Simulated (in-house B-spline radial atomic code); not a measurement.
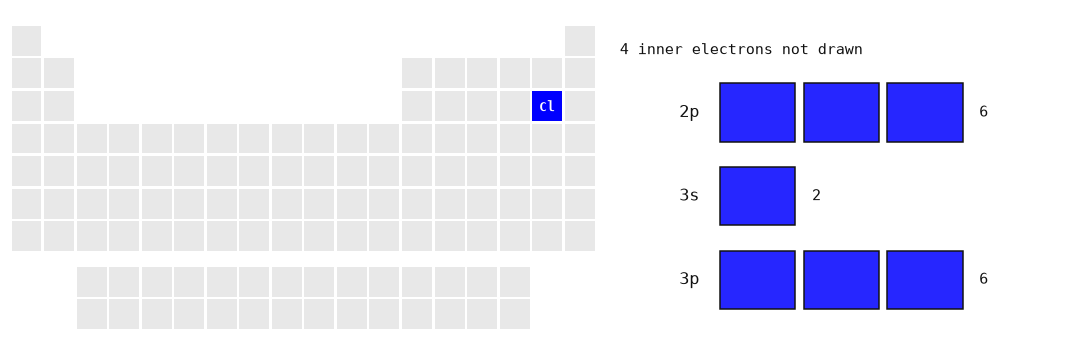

Fig. 1: Left, the place of chlorine in the periodic table; right, the outer shells of the closed core: a box for each of the 2l + 1 orbitals, shaded by the share of the shell that is filled, with the electron count at the right.

# Many-body perturbation calculation for Cl⁻

- system: Cl⁻, core [Ne] 3s2 3p6.
- method: relativistic RPA (time-dependent Dirac-Hartree-Fock) and second-order many-body perturbation theory, no-pair Dirac-Coulomb, closed shell, B-spline basis (in-house B-spline radial atomic code)

### Input
```
Z = 17
core_configuration = [Ne] 3s2 3p6
rms_radius = 3.3654
mass_number = 35
speed_of_light = 137.035999084
```

Hardware: 1 CPU thread, shared host.

The program writes its results to a structured record and prints no log; tables and figures of this report are taken from that record.

### Outcome

- outcome: ended with an error

### What went wrong

The run ended with an error; the driver noted: error: ZeroDivisionError('float division by zero').
